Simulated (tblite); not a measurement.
Geometry relaxation of CH₄P (charge −1)

The run: geometry relaxation of CH₄P, charge −1, SMILES [CH2-]P. Method and program: GFN2-xTB geometry optimisation, gas phase (tblite 0.8.0).

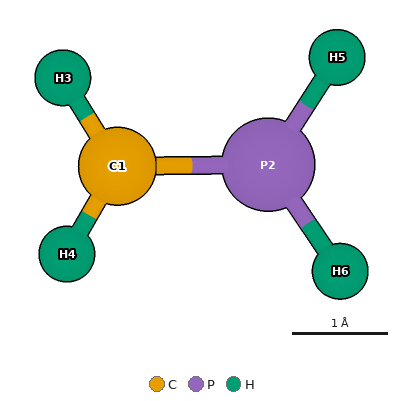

Figure 1. The structure as given in the input (ball-and-stick view, seen on its broad side; atoms are numbered from 1 in the order of the input).

The input
```
{"job": {"kind": "relax", "xc": "GFN2-xTB", "basis": "xTB"}, "charge": -1, "multiplicity": 1}
C      1.103400    -0.113500    -0.148100
P     -0.582400     0.084100    -0.022200
H      1.737400     0.662200     0.295400
H      1.480900    -1.110700    -0.189200
H     -1.005900     1.382000    -0.312000
H     -1.300400    -0.774400    -0.887400
```

The first line tells a small driver script what to run in tblite; the rest is the geometry in Å.

Run on 1 CPU thread, shared host.

Command:
```bash
OMP_NUM_THREADS=1 python <driver script> task.json out
```

Log
```
step      E/eV     max force
  0    -184.39032    4.702
  1    -184.81207    3.151
  2    -185.23833    2.006
  3    -185.33618    1.079
  4    -185.42179    0.873
  5    -185.52636    0.959
  6    -185.55207    0.571
  7    -185.55918    0.221
  8    -185.56246    0.188
  9    -185.56473    0.168
 10    -185.56587    0.094
 11    -185.56609    0.025
 12    -185.56611    0.006
```

Trajectory as extended XYZ (Å, eV, eV/Å), 13 frames, from step=0 to step=12
```
6
Properties=species:S:1:pos:R:3:forces:R:3 step=0 energy=-184.39032
C     1.1034   -0.1135   -0.1481    1.2820   1.1590  -2.2470
P    -0.5824    0.0841   -0.0222   -1.6480  -1.1580   4.2490
H     1.7374    0.6622    0.2954   -0.4710  -0.3360   0.2520
H     1.4809   -1.1107   -0.1892   -0.0620  -0.5230   0.4110
H    -1.0059    1.3820   -0.3120    0.3810   0.4030  -1.4200
H    -1.3004   -0.7744   -0.8874    0.5170   0.4550  -1.2460
6
Properties=species:S:1:pos:R:3:forces:R:3 step=1 energy=-184.81207
C     1.1217   -0.0970   -0.1802   -0.4070   0.6090  -2.3580
P    -0.6060    0.0675    0.0386   -0.2280  -0.8110   3.0360
H     1.7306    0.6574    0.2990   -0.1670  -0.0960   0.5810
H     1.4800   -1.1181   -0.1833   -0.1220  -0.1590   0.5650
H    -1.0004    1.3877   -0.3323    0.3840  -0.0490  -1.0050
H    -1.2930   -0.7679   -0.9052    0.5400   0.5060  -0.8180
6
Properties=species:S:1:pos:R:3:forces:R:3 step=2 energy=-185.23833
C     1.1212   -0.0562   -0.3088   -1.2120  -0.2460  -0.2470
P    -0.6370    0.0183    0.2218    1.0860   0.4390  -1.6280
H     1.7175    0.6490    0.3268   -0.3370  -0.5290   0.1690
H     1.4740   -1.1316   -0.1541   -0.2670   0.8470   0.3440
H    -0.9793    1.3909   -0.3931    0.2260  -1.1190   0.4850
H    -1.2635   -0.7407   -0.9559    0.5050   0.6080   0.8770
6
Properties=species:S:1:pos:R:3:forces:R:3 step=3 energy=-185.33618
C     1.1118   -0.0639   -0.2916   -0.7200   0.0480  -0.8020
P    -0.6236    0.0298    0.1788    0.5760   0.1330  -0.4170
H     1.7152    0.6441    0.3236   -0.3620  -0.4300   0.2380
H     1.4722   -1.1212   -0.1552   -0.2710   0.5360   0.3980
H    -0.9801    1.3793   -0.3794    0.2730  -0.8620   0.1220
H    -1.2627   -0.7384   -0.9396    0.5040   0.5750   0.4610
6
Properties=species:S:1:pos:R:3:forces:R:3 step=4 energy=-185.42179
C     1.0969   -0.0627   -0.3067   -0.0290   0.2150  -0.8460
P    -0.6105    0.0351    0.1606    0.0660  -0.0330   0.2050
H     1.7040    0.6303    0.3275   -0.4060  -0.3210   0.1570
H     1.4651   -1.1056   -0.1459   -0.2840   0.2670   0.3190
H    -0.9733    1.3556   -0.3742    0.2410  -0.6110  -0.0580
H    -1.2493   -0.7230   -0.9248    0.4120   0.4820   0.2240
6
Properties=species:S:1:pos:R:3:forces:R:3 step=5 energy=-185.52636
C     1.0757   -0.0508   -0.3636    0.8560   0.2210  -0.3710
P    -0.5934    0.0372    0.1563   -0.3300  -0.1980   0.6530
H     1.6737    0.5987    0.3394   -0.3930  -0.0520  -0.0750
H     1.4459   -1.0755   -0.1206   -0.2900  -0.0670   0.0520
H    -0.9543    1.3033   -0.3740    0.0580  -0.1070  -0.1930
H    -1.2147   -0.6832   -0.9009    0.1000   0.2020  -0.0660
6
Properties=species:S:1:pos:R:3:forces:R:3 step=6 energy=-185.55207
C     1.0788   -0.0434   -0.3906    0.5600   0.0880   0.0700
P    -0.5918    0.0329    0.1712   -0.0340  -0.1060   0.2280
H     1.6591    0.5887    0.3433   -0.2740   0.0700  -0.1290
H     1.4359   -1.0676   -0.1113   -0.2330  -0.1040  -0.0720
H    -0.9472    1.2866   -0.3791   -0.0140  -0.0520  -0.0820
H    -1.2019   -0.6675   -0.8969   -0.0050   0.1050  -0.0140
6
Properties=species:S:1:pos:R:3:forces:R:3 step=7 energy=-185.55918
C     1.0869   -0.0408   -0.3956    0.1870   0.0020   0.1180
P    -0.5904    0.0300    0.1785    0.1310  -0.0230  -0.0340
H     1.6518    0.5883    0.3424   -0.1310   0.1390  -0.0390
H     1.4299   -1.0676   -0.1104   -0.1530  -0.1140  -0.0740
H    -0.9460    1.2821   -0.3817   -0.0210  -0.0820  -0.0080
H    -1.1993   -0.6624   -0.8965   -0.0120   0.0790   0.0370
6
Properties=species:S:1:pos:R:3:forces:R:3 step=8 energy=-185.56246
C     1.0934   -0.0398   -0.3956   -0.0290  -0.0430   0.0440
P    -0.5869    0.0288    0.1798    0.1690   0.0050  -0.0820
H     1.6462    0.5907    0.3414   -0.0190   0.1690   0.0490
H     1.4242   -1.0696   -0.1113   -0.0830  -0.1140  -0.0480
H    -0.9458    1.2780   -0.3826   -0.0210  -0.0650   0.0090
H    -1.1983   -0.6585   -0.8951   -0.0160   0.0490   0.0280
6
Properties=species:S:1:pos:R:3:forces:R:3 step=9 energy=-185.56473
C     1.0984   -0.0399   -0.3946   -0.1200  -0.0520  -0.0270
P    -0.5816    0.0280    0.1791    0.1270   0.0140  -0.0600
H     1.6416    0.5959    0.3416    0.0460   0.1360   0.0870
H     1.4185   -1.0734   -0.1130   -0.0230  -0.0830  -0.0160
H    -0.9461    1.2740   -0.3830   -0.0150  -0.0350   0.0090
H    -1.1980   -0.6548   -0.8935   -0.0140   0.0200   0.0080
6
Properties=species:S:1:pos:R:3:forces:R:3 step=10 energy=-185.56587
C     1.1005   -0.0408   -0.3941   -0.0810  -0.0250  -0.0400
P    -0.5770    0.0276    0.1780    0.0450   0.0090  -0.0190
H     1.6396    0.6013    0.3430    0.0450   0.0580   0.0560
H     1.4146   -1.0773   -0.1145    0.0090  -0.0350   0.0050
H    -0.9467    1.2713   -0.3832   -0.0070  -0.0100   0.0040
H    -1.1982   -0.6524   -0.8926   -0.0100   0.0030  -0.0040
6
Properties=species:S:1:pos:R:3:forces:R:3 step=11 energy=-185.56609
C     1.1001   -0.0413   -0.3943   -0.0180  -0.0040  -0.0170
P    -0.5756    0.0277    0.1775    0.0010   0.0020  -0.0020
H     1.6399    0.6034    0.3440    0.0180   0.0100   0.0150
H     1.4140   -1.0789   -0.1148    0.0080  -0.0070   0.0070
H    -0.9470    1.2708   -0.3832   -0.0040  -0.0030   0.0010
H    -1.1986   -0.6520   -0.8925   -0.0060   0.0020  -0.0030
6
Properties=species:S:1:pos:R:3:forces:R:3 step=12 energy=-185.56611
C     1.0997   -0.0414   -0.3945    0.0030   0.0010  -0.0040
P    -0.5757    0.0277    0.1774   -0.0030   0.0000   0.0000
H     1.6404    0.6036    0.3443    0.0060   0.0000   0.0020
H     1.4143   -1.0790   -0.1148    0.0030   0.0000   0.0040
H    -0.9471    1.2709   -0.3831   -0.0030  -0.0030   0.0000
H    -1.1988   -0.6521   -0.8927   -0.0050   0.0030  -0.0010
```

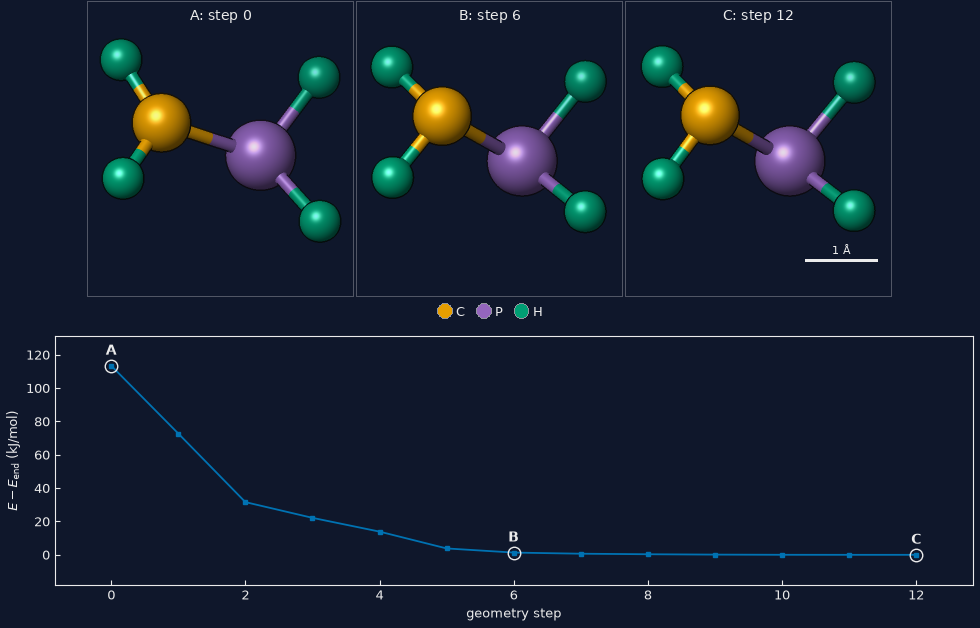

Figure 2. Frames of the relaxation (ball-and-stick view, seen at a tilt) above the curves, on which the letters mark them (steps are counted from 0).

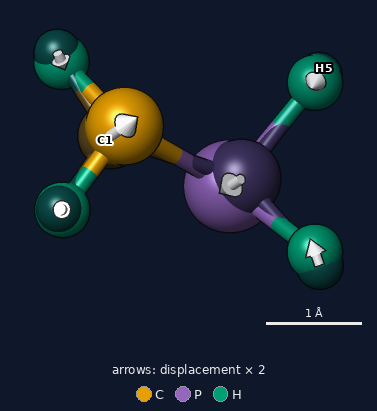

Figure 3. Start (faint) and end (solid) with the displacements as white arrows, magnified 2 times (ball-and-stick view, seen at a tilt). The two geometries are laid on each other by the best rigid fit. After 12 geometry steps the energy has fallen by 113.4 kJ/mol. Largest force component: 4.2 eV/Å at the start, 0.006 eV/Å at the end. The largest move after the best rigid fit is that of C1, 0.26 Å. By element the largest moves are C 0.26 Å, P 0.21 Å, H 0.16 Å. Among the contacts that change: C1–P2 1.702 → 1.772 Å, C1–H4 1.067 → 1.120 Å, C1–H3 1.096 → 1.120 Å, P2–H5 1.396 → 1.413 Å. Among the angles that change: H5–P2–H6 106.5° → 90.4°, P2–C1–H4 117.5° → 102.8°, H3–C1–H4 118.2° → 103.5°. (Atoms are counted from 1 in the order of the input.)

Key numbers

| quantity | value |
| --- | --- |
| outcome | converged |
| total energy | −185.5661 eV |
| peak memory | 0.43 GiB |

The GFN2-xTB geometry optimisation behind this (6 atoms in its input) took 0.05 s of wall time on one thread of Arm Neoverse N1. The machine was shared with other jobs, which can slow a run.
